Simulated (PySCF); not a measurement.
## Stability calculation, with input and output: CF4

The run: stability calculation of CF4. Method and program: SOGGA11/jul-cc-pV(T+d)Z, RKS, sfX2C (PySCF 2.14.0).

The geometry comes from this level: embedded from SMILES, force field.

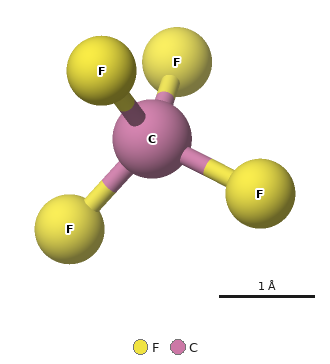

**Figure 1.** The structure as given in the input (ball-and-stick view, seen at a tilt).

Input (calc.py):
```python
# FC(F)(F)F
from pyscf import gto, dft
from pyscf import df
from rdkit import Chem
from rdkit.Chem import AllChem

rd = Chem.AddHs(Chem.MolFromSmiles('FC(F)(F)F'))
AllChem.EmbedMolecule(rd, randomSeed=754)
if AllChem.MMFFOptimizeMolecule(rd) < 0:
    AllChem.UFFOptimizeMolecule(rd)
xyz = rd.GetConformer().GetPositions()
geom = [(a.GetSymbol(), tuple(x)) for a, x in zip(rd.GetAtoms(), xyz)]
for s, x in geom:
    print('%-2s %12.6f %12.6f %12.6f' % (s, *x))

mol = gto.Mole()
mol.atom = geom
mol.symmetry = True
mol.verbose = 3
mol.basis = 'jul-cc-pv(t+d)z'
mol.max_memory = 1860
mol.build()

ks = dft.RKS(mol, xc='sogga11')
ks = ks.sfx2c1e()
ks = ks.density_fit(auxbasis=df.aug_etb(mol, beta=2.0))
ks.kernel()

etot = ks.e_tot
print('E = %.10f Eh' % etot)
mo_i, mo_e, stable_i, stable_e = ks.stability(internal=True, external=True, return_status=True)
print('stable: internal', stable_i, 'external', stable_e)
```

Machine: 1 thread of Arm Neoverse V2, 24 GiB of memory available, shared host.

Launched with:
```bash
OMP_NUM_THREADS=1 python calc.py
```

Log:
```
F     -0.774185    -0.538337    -0.957028
C     -0.000000    -0.000000     0.000000
F     -0.251258     1.316663     0.091327
F     -0.267824    -0.589737     1.177095
F      1.293267    -0.188589    -0.311395
converged SCF energy = -437.963764365519
E = -437.9637643655 Eh
<class 'pyscf.df.df_jk.DFsfX2C1eSymAdaptedRKS'> wavefunction is stable in the internal stability analysis

WARN: QR decomposition removed 1 vectors.

<class 'pyscf.df.df_jk.DFsfX2C1eSymAdaptedRKS'> wavefunction is stable in the real -> complex stability analysis
<class 'pyscf.df.df_jk.DFsfX2C1eSymAdaptedRKS'> wavefunction is stable in the RHF/RKS -> UHF/UKS stability analysis
stable: internal True external True
```

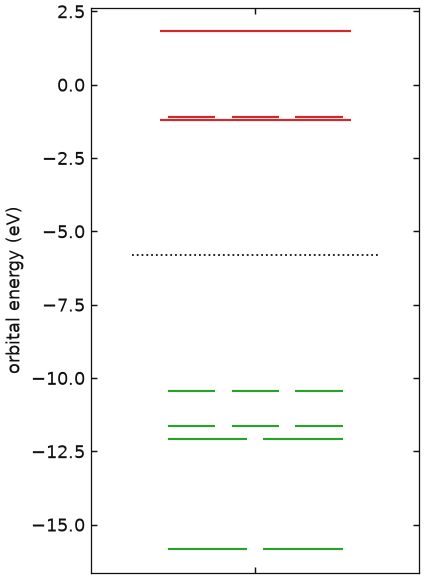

**Figure 2.** Orbital energies near the frontier; the dotted line parts filled from empty levels, and levels within 0.02 eV of each other stand side by side. Highest filled −10.44 eV, lowest empty −1.20 eV, 9.24 eV apart.

Key numbers:

```tsv
quantity	value
outcome	converged
total energy	−437.963764 hartree
basis functions	230
SCF solution under orbital rotations	stable
HOMO	−10.44 eV
LUMO	−1.20 eV
dipole moment	0.00 D
wall time	8.5 min
peak memory	0.85 GiB
```
